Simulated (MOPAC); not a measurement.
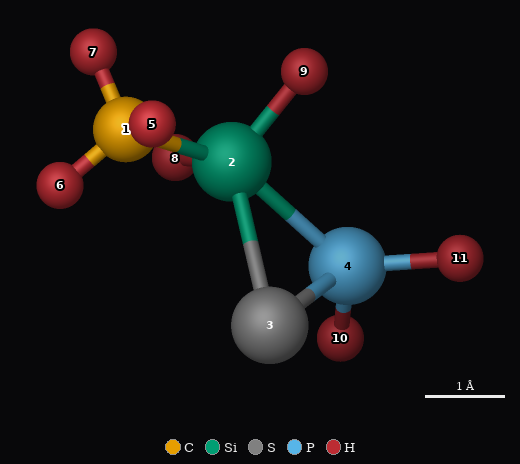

*The structure as given in the input (ball-and-stick view, seen at a tilt; atoms are numbered from 1 in the order of the input).*

Bond lengths as drawn: C–H 1.10 to 1.11 Å, C–Si 1.85 Å, H–P 1.45 Å, H–Si 1.49 Å, P–S 2.08 Å, P–Si 2.09 Å and S–Si 2.37 Å.

**CH$_{7}$PSSi (charge +1): geometry relaxation (part 1 of 2)**

- system: CH$_{7}$PSSi, charge +1, multiplicity 2
- method: PM6, unrestricted (MOPAC 23.2.5)

The run did not end well. The geometry was optimised with PM6.

## The program's output
```
MOPAC v23.2.5
PM6 CALCULATION RESULTS

 *  PM6        - The PM6 Hamiltonian to be used
 *  DOUBLET    - SPIN STATE DEFINED AS A DOUBLET
 *  UHF        - UNRESTRICTED HARTREE-FOCK CALCULATION
 *
 *
 *
 *                 CHARGE ON SYSTEM = +1
 *
 *
 *
 *  THREADS=1  - MULTI-THREADING NOT USED
 *  CYCLES=    - DO A MAXIMUM OF 300 STEPS
 *  GNORM      - EXIT WHEN GRADIENT NORM DROPS BELOW 0.050
 *  AUX        - OUTPUT AUXILIARY INFORMATION
 *  DISP       - PRINT DISPERSION AND HYDROGEN BOND ENERGIES
PM6 CHARGE=1 UHF DOUBLET CYCLES=300 GNORM=0.05 DISP AUX(PRECISION=6) THREADS=1
 PM6 optimise

   ATOM   CHEMICAL          X               Y               Z
  NUMBER   SYMBOL      (ANGSTROMS)     (ANGSTROMS)     (ANGSTROMS)

     1       C         -0.79569300  *   1.48680200  *   0.10816800  *
     2      Si          0.34703800  *   0.03174000  *   0.08137300  *
     3       S         -1.34517600  *  -1.49311800  *  -0.55606500  *
     4       P          0.64665600  *  -2.01320400  *  -0.23312100  *
     5       H         -1.61769900  *   1.39398500  *   0.83203000  *
     6       H         -1.25847800  *   1.70741300  *  -0.86417100  *
     7       H         -0.20866900  *   2.37783200  *   0.39712700  *
     8       H          1.37488800  *   0.46642200  *  -0.90130100  *
     9       H          0.87291800  *   0.02778400  *   1.47223400  *
    10       H          1.22119900  *  -2.64061900  *  -1.41328900  *
    11       H          0.75891500  *  -3.04630800  *   0.78504000  *

          CARTESIAN COORDINATES

    NO.       ATOM           X           Y           Z

     1         C         -0.7957      1.4868      0.1082
     2        Si          0.3470      0.0317      0.0814
     3         S         -1.3452     -1.4931     -0.5561
     4         P          0.6467     -2.0132     -0.2331
     5         H         -1.6177      1.3940      0.8320
     6         H         -1.2585      1.7074     -0.8642
     7         H         -0.2087      2.3778      0.3971
     8         H          1.3749      0.4664     -0.9013
     9         H          0.8729      0.0278      1.4722
    10         H          1.2212     -2.6406     -1.4133
    11         H          0.7589     -3.0463      0.7850

           Empirical Formula: C H7 Si S P  =    11 atoms

      MOLECULAR POINT GROUP   :   Cs

 DOUBLET STATE CALCULATION

          UHF CALCULATION, NO. OF ALPHA ELECTRONS =   13
                           NO. OF BETA  ELECTRONS =   12

          Geometry optimization using EF

          DIAGONAL MATRIX USED AS START HESSIAN
```

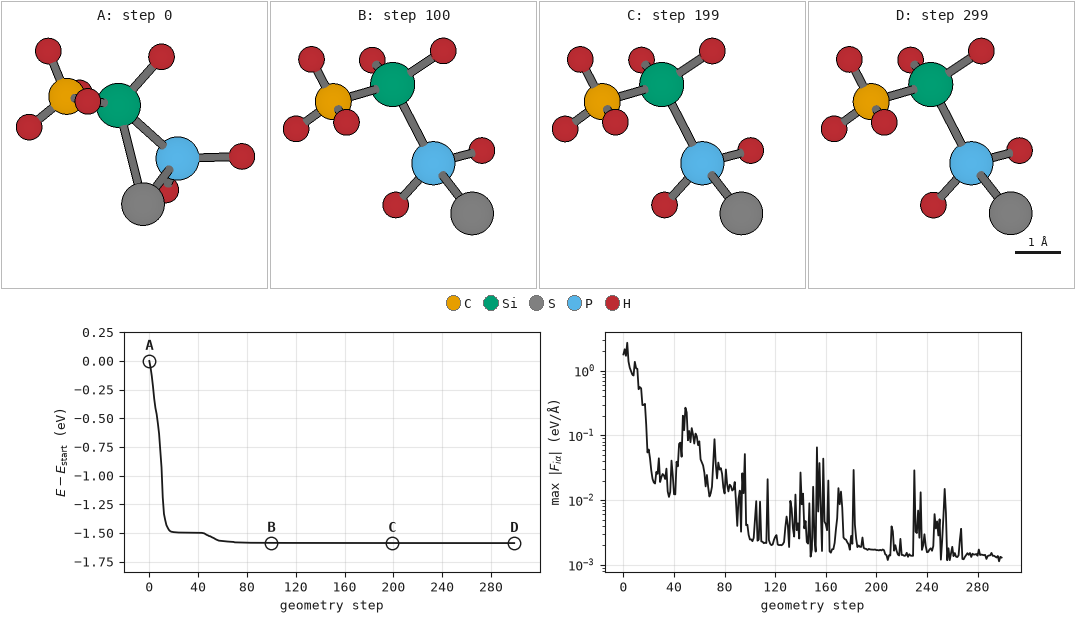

*Frames of the relaxation (ball-and-stick view, seen at a tilt) above the curves, on which the letters mark them (steps are counted from 0).*

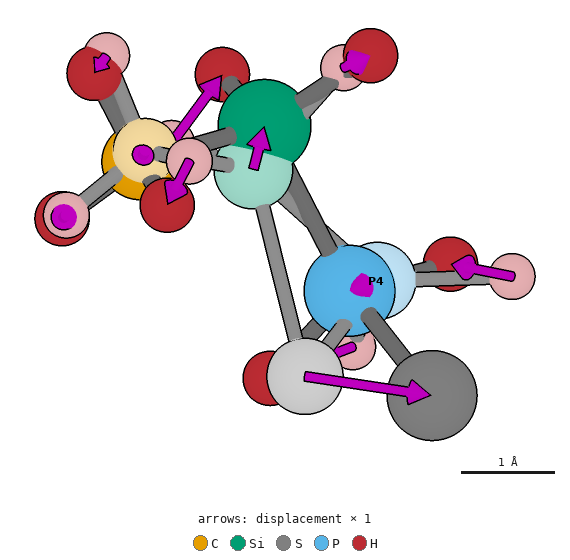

*Start (faint) and end (solid) with the displacements as pink arrows, at true length (ball-and-stick view, seen at a tilt). The two geometries are laid on each other by the best rigid fit.*

The relaxation stopped without meeting its thresholds, so the last structure isn't shown to be converged. S3 moves most after the best rigid fit: 1.42 Å. By element the largest moves are S 1.42 Å, H 1.34 Å, P 0.53 Å, Si 0.49 Å, C 0.32 Å. Distances before and after: Si2–S3 2.365 → 3.548 Å, S3–P4 2.084 → 2.112 Å, C1–Si2 1.850 → 1.827 Å, C1–H7 1.105 → 1.117 Å. Bonds break: Si2–S3 (2.37 → 3.55 Å). Among the angles that change: Si2–P4–S3 69.0° → 115.2°, C1–Si2–P4 149.3° → 109.3°, Si2–P4–H11 126.9° → 110.2°. Over 299 geometry steps the energy falls by 1.587 eV. The largest force component goes from 1.8 to 0.0013 eV/Å. (Atoms are counted from 1 in the order of the input.)

```
 CYCLE:     1 TIME:   0.016 TIME LEFT:  2.00D  GRAD.:    69.620 HEAT:  69.20877
 CYCLE:     2 TIME:   0.008 TIME LEFT:  2.00D  GRAD.:   100.360 HEAT:  67.90896
 CYCLE:     3 TIME:   0.000 TIME LEFT:  2.00D  GRAD.:    90.676 HEAT:  66.21273
 CYCLE:     4 TIME:   0.008 TIME LEFT:  2.00D  GRAD.:   111.171 HEAT:  64.07262
 CYCLE:     5 TIME:   0.000 TIME LEFT:  2.00D  GRAD.:    70.648 HEAT:  61.60601
 CYCLE:     6 TIME:   0.008 TIME LEFT:  2.00D  GRAD.:    59.713 HEAT:  59.75378
 CYCLE:     7 TIME:   0.000 TIME LEFT:  2.00D  GRAD.:    51.218 HEAT:  58.52715
 CYCLE:     8 TIME:   0.008 TIME LEFT:  2.00D  GRAD.:    44.790 HEAT:  56.67234
 CYCLE:     9 TIME:   0.000 TIME LEFT:  2.00D  GRAD.:    39.254 HEAT:  54.57085
 CYCLE:    10 TIME:   0.008 TIME LEFT:  2.00D  GRAD.:    61.029 HEAT:  51.21821
[... 280 lines of further cycles ...]
 CYCLE:   291 TIME:   0.008 TIME LEFT:  2.00D  GRAD.:     0.055 HEAT:  32.60232
 CYCLE:   292 TIME:   0.000 TIME LEFT:  2.00D  GRAD.:     0.080 HEAT:  32.60227
 CYCLE:   293 TIME:   0.008 TIME LEFT:  2.00D  GRAD.:     0.055 HEAT:  32.60222
 CYCLE:   294 TIME:   0.000 TIME LEFT:  2.00D  GRAD.:     0.056 HEAT:  32.60216
 CYCLE:   295 TIME:   0.008 TIME LEFT:  2.00D  GRAD.:     0.054 HEAT:  32.60211
 CYCLE:   296 TIME:   0.000 TIME LEFT:  2.00D  GRAD.:     0.051 HEAT:  32.60206
 CYCLE:   297 TIME:   0.000 TIME LEFT:  2.00D  GRAD.:     0.056 HEAT:  32.60200
 CYCLE:   298 TIME:   0.008 TIME LEFT:  2.00D  GRAD.:     0.052 HEAT:  32.60196
 CYCLE:   299 TIME:   0.000 TIME LEFT:  2.00D  GRAD.:     0.053 HEAT:  32.60190
 CYCLE:   300 TIME:   0.008 TIME LEFT:  2.00D  GRAD.:     0.052 HEAT:  32.60185

          EXCESS NUMBER OF OPTIMIZATION CYCLES

          CURRENT VALUE OF GRADIENT NORM =    0.053565

          CURRENT VALUE OF GEOMETRY

 PM6 CHARGE=1 UHF DOUBLET CYCLES=300 GNORM=0.05 DISP AUX(PRECISION=6) THREADS=1
 PM6 optimise

  C    -0.45902069 +1   1.50851251 +1  -0.16560229 +1
 Si     0.67545005 +1   0.21995666 +1   0.45932814 +1
  S    -1.66916497 +1  -2.34703165 +1  -0.25006121 +1
  P     0.28103801 +1  -1.58417466 +1  -0.52196740 +1
  H    -1.53914431 +1   1.35516495 +1   0.02244245 +1
  H    -0.38279632 +1   1.76756199 +1  -1.23894126 +1
  H    -0.23493514 +1   2.47198907 +1   0.35376701 +1
  H     2.10307145 +1   0.43249874 +1   0.11445315 +1
  H     0.49029920 +1  -0.15700052 +1   1.88104176 +1
  H     0.48828352 +1  -1.57977403 +1  -1.96885782 +1
  H     1.17656080 +1  -2.63477065 +1  -0.03089655 +1

 *                                                                            *
 *     Error and normal termination messages reported in this calculation     *
 *                                                                            *
 * EXCESS NUMBER OF OPTIMIZATION CYCLES                                       *
 * JOB ENDED NORMALLY                                                         *
 *                                                                            *

 TOTAL JOB TIME:             1.41 SECONDS

 == MOPAC DONE ==
```

## Trajectory as extended XYZ (Å, eV, eV/Å), 20 of the 300 frames kept, from step=0 to step=299
```
11
Properties=species:S:1:pos:R:3:forces:R:3 step=0 energy=3.00118
C    -0.7957    1.4868    0.1082   -1.0612  -0.6684  -0.3474
Si    0.3470    0.0317    0.0814    1.7849   1.4663   0.6491
S    -1.3452   -1.4931   -0.5561   -0.5016  -0.2310  -0.1491
P     0.6467   -2.0132   -0.2331   -0.4889  -0.7409  -0.2391
H    -1.6177    1.3940    0.8320   -0.1709   0.1343   0.1648
H    -1.2585    1.7074   -0.8642   -0.1007   0.1938  -0.1621
H    -0.2087    2.3778    0.3971    0.3713   0.0124   0.0812
H     1.3749    0.4664   -0.9013    0.0287  -0.1392  -0.1733
H     0.8729    0.0278    1.4722   -0.0312  -0.1908   0.1108
H     1.2212   -2.6406   -1.4133    0.1219   0.1150  -0.1453
H     0.7589   -3.0463    0.7850    0.0476   0.0483   0.2106
11
Properties=species:S:1:pos:R:3:forces:R:3 step=16 energy=1.52940
C    -0.6839    1.2948    0.0731    0.0024   0.1200  -0.0220
Si    0.8115    0.2720    0.2604    0.1831  -0.2955  -0.2001
S    -1.7059   -1.9685   -0.6968    0.1372  -0.0392  -0.0152
P     0.3526   -1.7131   -0.2688    0.0472   0.0743   0.0350
H    -1.4922    1.1295    0.8138   -0.0069   0.0253  -0.1013
H    -1.1733    1.3724   -0.9202    0.0115  -0.1000   0.1345
H    -0.3316    2.3387    0.2563   -0.0993   0.1677   0.0621
H     1.9006    0.6310   -0.6835   -0.0339  -0.0439  -0.0040
H     1.3284    0.1681    1.6456   -0.0731  -0.0496   0.0196
H     1.0891   -2.2531   -1.4172   -0.1308   0.1332   0.0333
H     0.6487   -2.6881    0.7801   -0.0375   0.0076   0.0580
11
Properties=species:S:1:pos:R:3:forces:R:3 step=31 energy=1.50458
C    -0.6562    1.3408    0.0896   -0.0052   0.0088  -0.0060
Si    0.8221    0.2783    0.2495    0.0056  -0.0253  -0.0104
S    -1.7061   -2.0328   -0.7151    0.0249  -0.0101   0.0101
P     0.3291   -1.6994   -0.2563   -0.0035   0.0241  -0.0002
H    -1.4764    1.1453    0.8073   -0.0161  -0.0032  -0.0106
H    -1.1362    1.3943   -0.9061   -0.0016   0.0053   0.0092
H    -0.3704    2.3997    0.3005    0.0141   0.0011  -0.0002
H     1.9101    0.5864   -0.7111   -0.0055  -0.0014   0.0120
H     1.3209    0.1359    1.6383    0.0065   0.0007   0.0044
H     1.0608   -2.2046   -1.4184   -0.0127  -0.0010  -0.0066
H     0.6403   -2.6639    0.7993   -0.0066   0.0008  -0.0018
11
Properties=species:S:1:pos:R:3:forces:R:3 step=47 energy=1.48530
C    -0.6163    1.3731   -0.0123   -0.0601   0.0214  -0.0405
Si    0.7902    0.2564    0.3376   -0.0243   0.0212   0.0285
S    -1.7285   -2.0941   -0.5370    0.0659  -0.0312   0.0398
P     0.3342   -1.6715   -0.3528    0.1533  -0.1308  -0.0273
H    -1.5996    1.1349    0.4478    0.1307   0.0136  -0.0785
H    -0.8211    1.5489   -1.0937   -0.0022   0.0223   0.2012
H    -0.3841    2.3881    0.4024   -0.0145  -0.0832  -0.0842
H     2.0097    0.5851   -0.4419    0.0219  -0.0338   0.0311
H     1.0913    0.0314    1.7762   -0.0676   0.0048  -0.0673
H     0.8894   -1.9774   -1.6789   -0.0856   0.0338   0.1497
H     0.8927   -2.7228    0.5153   -0.1174   0.1619  -0.1525
11
Properties=species:S:1:pos:R:3:forces:R:3 step=63 energy=1.42843
C    -0.4997    1.4633   -0.1496    0.0151  -0.0034   0.0343
Si    0.7152    0.2263    0.4307   -0.0089  -0.0100   0.0030
S    -1.6934   -2.2658   -0.2759   -0.0017  -0.0062  -0.0121
P     0.3015   -1.6031   -0.4963   -0.0019   0.0089  -0.0165
H    -1.5698    1.2047   -0.0474   -0.0283   0.0139  -0.0033
H    -0.3818    1.8252   -1.1881    0.0083  -0.0022  -0.0263
H    -0.4006    2.3888    0.4686    0.0228   0.0050  -0.0148
H     2.1176    0.4695    0.0091   -0.0158   0.0047   0.0068
H     0.6103   -0.1239    1.8669    0.0002  -0.0142   0.0050
H     0.5571   -1.6578   -1.9353   -0.0039  -0.0021   0.0199
H     1.1222   -2.6816    0.0584    0.0142   0.0056   0.0040
11
Properties=species:S:1:pos:R:3:forces:R:3 step=79 energy=1.41701
C    -0.4579    1.5098   -0.1675    0.0126   0.0010   0.0033
Si    0.6761    0.2195    0.4544    0.0041  -0.0004   0.0046
S    -1.6687   -2.3478   -0.2341   -0.0058   0.0034  -0.0144
P     0.2788   -1.5838   -0.5269   -0.0059  -0.0015   0.0085
H    -1.5449    1.3302   -0.0697   -0.0014  -0.0074   0.0040
H    -0.3054    1.8274   -1.2169   -0.0100   0.0063  -0.0156
H    -0.2958    2.4465    0.4196    0.0040   0.0045  -0.0018
H     2.1024    0.4339    0.1058    0.0009   0.0037   0.0023
H     0.4959   -0.1608    1.8754   -0.0037  -0.0030   0.0078
H     0.4806   -1.5840   -1.9742   -0.0081  -0.0031  -0.0039
H     1.1714   -2.6371   -0.0373    0.0132  -0.0036   0.0052
11
Properties=species:S:1:pos:R:3:forces:R:3 step=94 energy=1.41565
C    -0.4622    1.5057   -0.1644    0.0141  -0.0066   0.0100
Si    0.6779    0.2205    0.4567    0.0088  -0.0047   0.0027
S    -1.6711   -2.3420   -0.2510   -0.0003   0.0021  -0.0049
P     0.2824   -1.5856   -0.5206   -0.0079   0.0046   0.0028
H    -1.5424    1.3452    0.0102   -0.0259  -0.0075   0.0043
H    -0.3756    1.7774   -1.2329    0.0025   0.0043  -0.0259
H    -0.2503    2.4640    0.3684    0.0053   0.0162   0.0079
H     2.1027    0.4375    0.1040    0.0028  -0.0002   0.0006
H     0.5024   -0.1554    1.8798   -0.0046  -0.0013   0.0012
H     0.4954   -1.5879   -1.9665   -0.0013  -0.0010  -0.0042
H     1.1704   -2.6389   -0.0226    0.0066  -0.0059   0.0055
```
